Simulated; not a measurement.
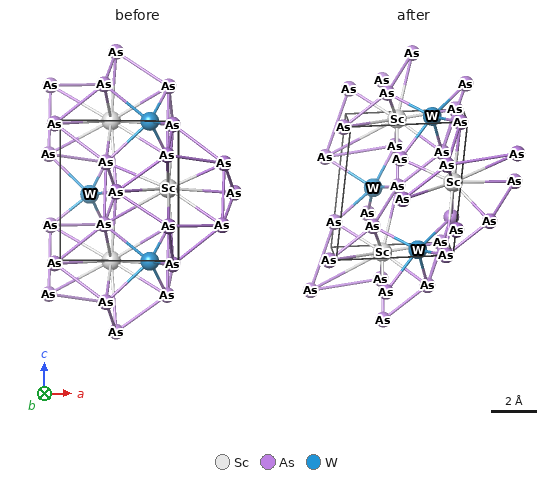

The structure of a crystal of ScAs3W (built on the SrSi3Ni-107 type type) before (left) and after (right) a relaxation, at one scale.

The picture is a ball-and-stick view of the cell of the calculation, reduced to other axes, seen along the b axis. Lengths and directions refer to the drawn axes.

Case: shaken.

Level of theory: DFT, PBEsol, plane waves, PAW.

The input:
```yaml
crystal:
  lattice:
    - [-2.1670687544, 2.1515884006, 5.173854199]
    - [2.1903312775, -2.154636623, 5.1849917831]
    - [4.4064679106, 4.3816036478, -10.35028908]
  atoms:
    - { symbol: Sc, position: [0.5689132634, 0.5844298964, -4.01906e-05] }
    - { symbol: As, position: [0.0715606859, 0.0336224156, 0.024065349] }
    - { symbol: As, position: [0.3392012064, 0.8429741748, 0.2428236818] }
    - { symbol: As, position: [0.9103657778, 0.3975260969, 0.2976839338] }
    - { symbol: W, position: [0.2449055051, 0.2687668497, 0.0024980255] }
    - { symbol: Sc, position: [0.5659986964, 0.5498931629, 0.4805136111] }
    - { symbol: As, position: [0.0354305218, -0.002201868, 0.5077563801] }
    - { symbol: As, position: [0.3703693811, 0.8288128334, 0.7410774613] }
    - { symbol: As, position: [0.8336516564, 0.3519824491, 0.7516921717] }
    - { symbol: W, position: [0.2790440173, 0.2477911289, 0.5277661497] }
kpoints:
  mp_grid: { grid: [4, 4, 4] }
hamiltonian:
  xc: pbesol
scf:
  occupations: { method: fermi_dirac, width: 0.05 }
relax:
  f_tol: 0.01
  cell: {}
  max_steps: 120
```

Run as
```bash
dft run input.yaml --threads 2 --pin off --max-ram 2211MiB --backend cpu --events-out ev --progress --plain --runs-dir out
```

**What changed between the two?**

The energy falls by 295 meV per atom in 29 accepted moves (31 points after the start). The largest force component goes from 3.2 to 0.0056 eV/Å. Pressure: 1.68 GPa at the start and −0.03 GPa at the end. The SCF was repeated twice at an unchanged geometry on a basis and grid sized afresh for the cell, which shifted the energy by 0.8 meV per atom at most. The largest move relative to the cell is that of As4, 0.89 Å along [2 −2 1]. Largest moves by element: As 0.89 Å, W 0.35 Å, Sc 0.29 Å. The volume changes by −3.3 %, with a 6.008 → 6.169 Å (+2.7 %), b 6.027 → 6.487 Å (+7.6 %), c 6.229 → 5.992 Å (−3.8 %), α 90.5° → 80.0°, β 90.2° → 85.5°, γ 118.8° → 124.0°. Some distances before and after: Sc6–As9 3.290 → 4.672 Å, W5–W10 4.411 → 3.032 Å, Sc1–As4 3.348 → 4.352 Å, Sc1–As4 (another image) 3.746 → 2.750 Å. Bond angles that change, for instance: W5–As8–W10 123.4° → 74.5°, W5–As9–W10 128.2° → 169.0°, As4–W10–As9 120.2° → 159.2°. The space group stays P1 (No. 1).

Cost: the PBEsol relaxation behind this (10 atoms in its input) needed 13 min of wall time on 2 threads of Arm Neoverse V2, with a peak memory of 1 GiB. The host was shared, and the program was a development build.
